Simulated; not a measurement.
C$_{2}$H$_{6}$Zn···H$_{2}$Se

```xyz
12

Zn   -0.6826   -0.0883    0.2277
C    -0.6869    1.6033    1.2020
C    -0.9378   -1.7726   -0.7256
H     2.4964    1.3225   -0.4396
Se    2.4558   -0.1124   -0.1369
H    -1.6876    1.8767    1.5466
H    -0.3210    2.4181    0.5697
H    -0.0360    1.5499    2.0797
H    -0.6190   -1.6829   -1.7686
H    -0.3480   -2.5726   -0.2686
H    -1.9839   -2.0897   -0.7262
H     2.3508   -0.4521   -1.5603
```

The reactant side of a reaction path; geometry: PBE0-D4/def2-TZVP.

These are results of an electronic-structure code, RKS PBE0-D4/def2-TZVPP, not measurements.

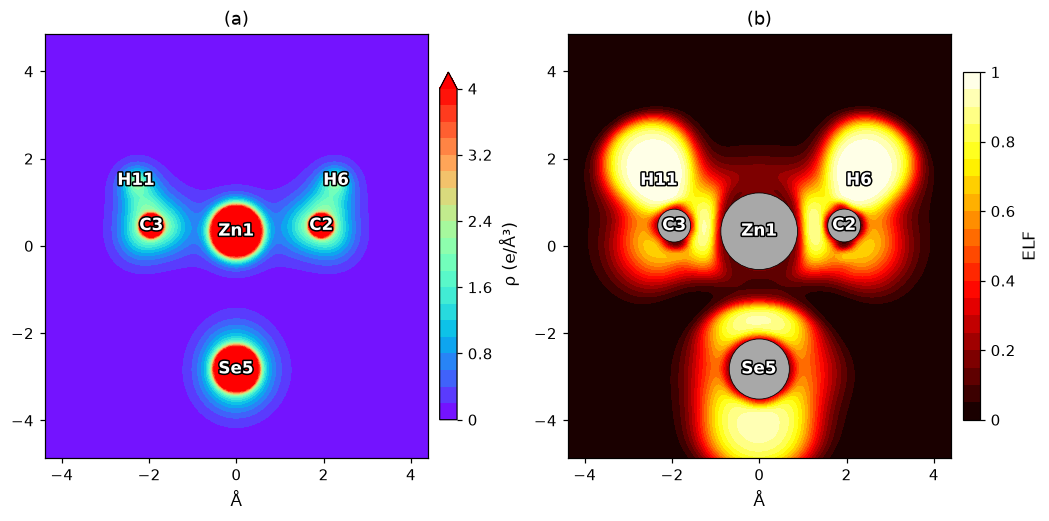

Figure 1. (a) total electron density; (b) ELF on the plane of atoms C2, Zn1 and C3. Grey discs cover the atomic cores in the ELF map.

Interpret the plot.

Answer.
- The plane passes through Zn, C, Se and H nuclei.
- Zn1···Se5 (3.16 Å): the density falls to about 0.11 e/Å³ on the way; the ELF dips to about 0.10 between them.
- C–Zn (1.95 Å): ρ at the midpoint is about 0.76 e/Å³; the ELF peaks at about 0.90 in the valence shell of C, 0.6 Å from its nucleus, and is about 0.45 at the midpoint.
- C–H (1.09 Å): ρ at the midpoint is about 1.9 e/Å³; the ELF climbs to about 1 towards the hydrogen, as it does in any bond to H (a covalent bond by its length).
- The ELF also peaks beside Se5, away from the bonds: lone-pair regions.

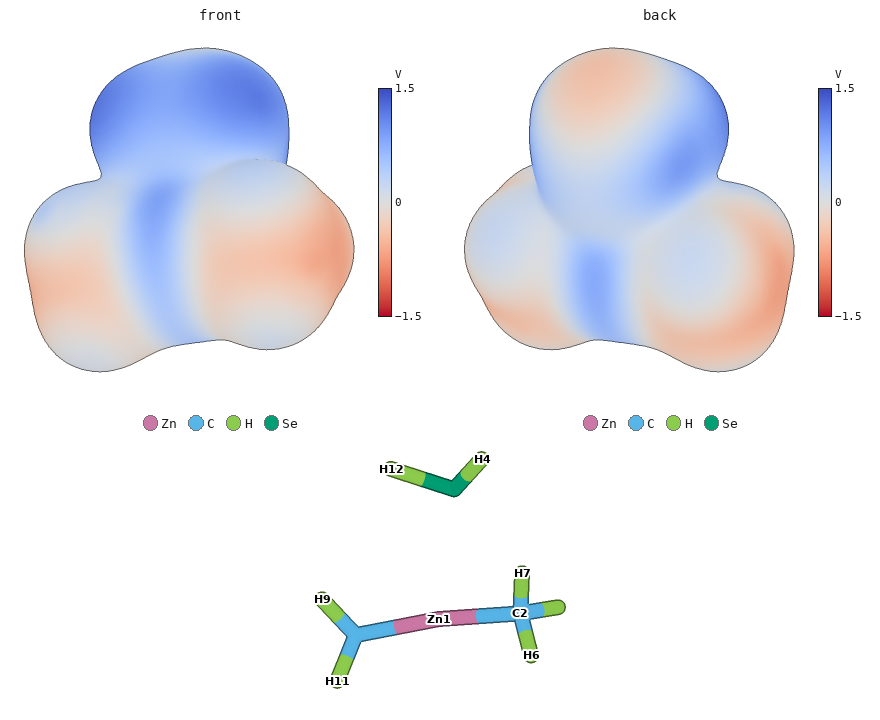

Figure 2. The electrostatic potential painted on the density surface at 0.001 e/bohr³, seen from the front and from behind; the colour scale runs from red (negative) to blue (positive). The bare structure is drawn below in the same view.

Describe the electrostatic potential map.

Answer. The most negative region (about −0.6 V) lies over C2 and C3, the most positive (about +1.1 V) over H4 and H12.

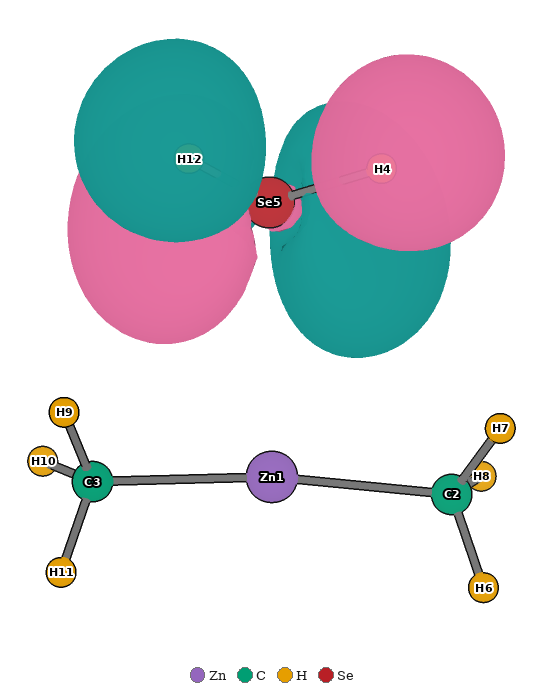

Figure 3. The LUMO at ±0.1 Å⁻³ᐟ² (teal and pink are the two phases), seen at a tilt.

What is the character of this orbital?

Answer. It lies mainly on Se5 (about 60 %), H12 (about 20 %) and H4 (about 15 %). Its energy is −0.27 eV.

The PBE0-D4/def2-TZVPP run behind this (12 atoms in its input) took 3.9 s on 4 threads of AMD EPYC 7R13. The command was `dft run in.yaml --threads 4 --pin off --events-out ev --progress --plain --max-ram 41984MiB --backend cpu`. The host was shared with other jobs. The program was a development build.
